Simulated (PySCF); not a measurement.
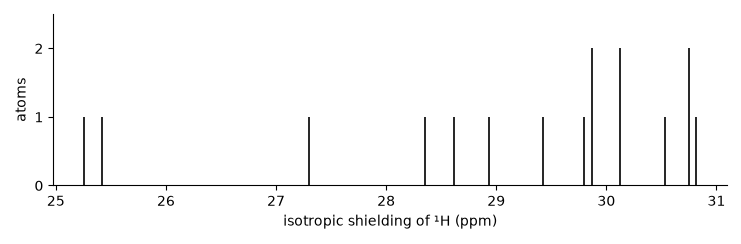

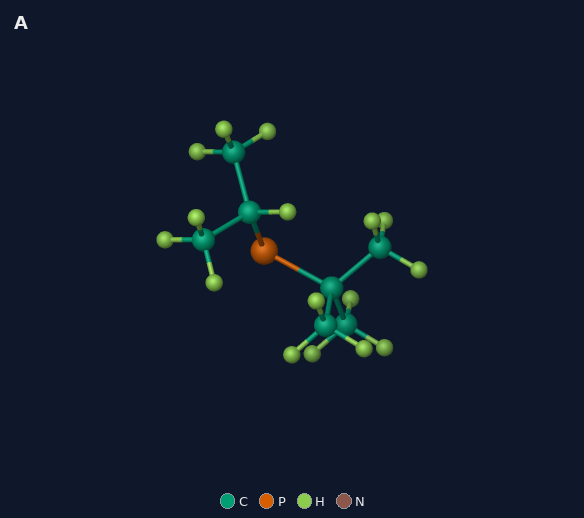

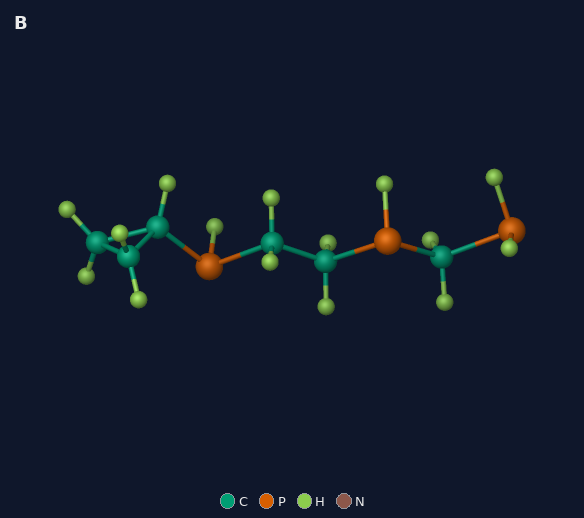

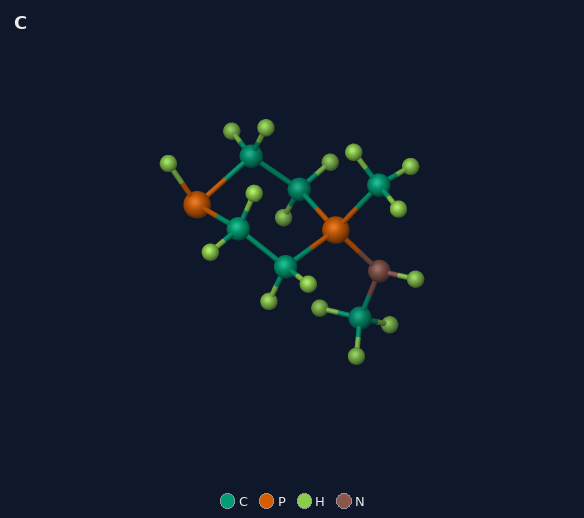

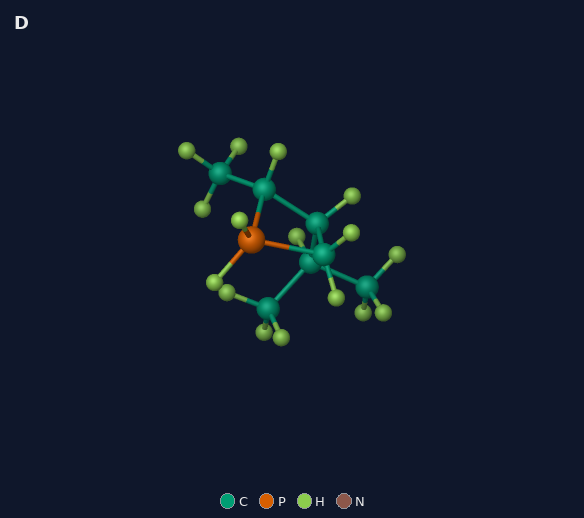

The sticks are computed shieldings of one of the molecules, for one fixed geometry (GFN2-xTB) with near-equal lines merged to their mean. Low shielding means a high chemical shift. Method: GIAO PBE0/pcSseg-1 NMR shielding, non-relativistic, gas phase (PySCF 2.14.0).

**Match the spectrum to a structure.**

D, `CC(C)[C@@H]1C[PH2+][C@@H]1C`. Its 16 H atoms give lines at 25.25, 25.42, 27.30, 28.35, 28.61, 28.94, 29.43, 29.80, 29.87 (2 atoms), 30.12 (2 atoms), 30.53, 30.75 (2 atoms), 30.82 ppm.

The geometry is semi-empirical. Around P such bond lengths and angles can be off by a tenth of an ångström or more and by several degrees, and values that hang on the shape move with them.

Run times: 4 timed runs behind this (PBE0/pcSseg-1 NMR shielding; inputs of 24 to 25 atoms) took 2.6 to 3.4 min of wall time each, on one thread (processor not recorded).
